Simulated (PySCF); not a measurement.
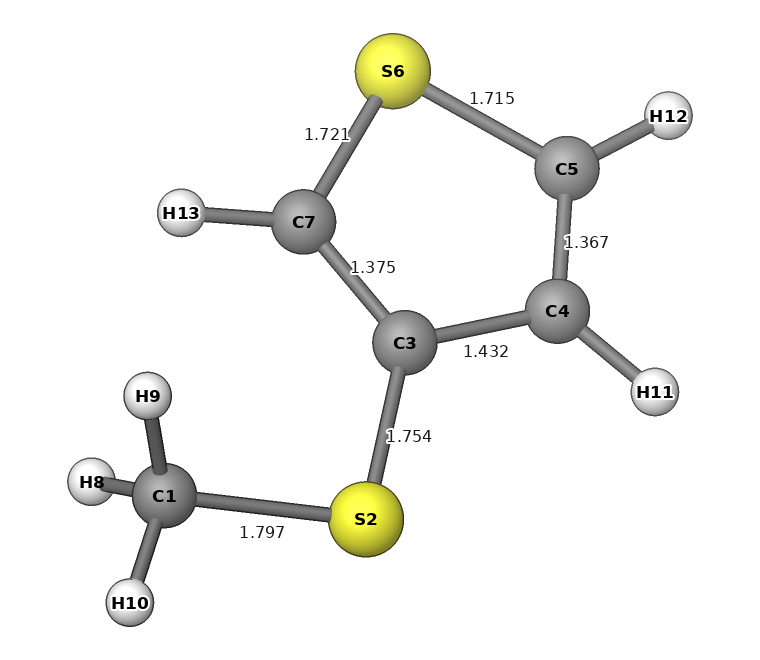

The numbers beside the sticks are distances in Å. Sticks don't show bond order. Computed geometry: PBE0-D3(BJ)/def2-SVP optimisation. No frequency run is at hand to confirm it as a minimum.

**Assign a bond order to each marked bond.**

C1–S2 single; S2–C3 single; C3–C4 aromatic; C3–C7 aromatic; C4–C5 aromatic; C5–S6 aromatic; S6–C7 aromatic.

**Give the structure as SMILES.**

CSc1ccsc1

The PBE0-D3(BJ)/def2-SVP geometry optimisation behind this (13 atoms in its input) took 32 s of wall time on one thread (processor not recorded).
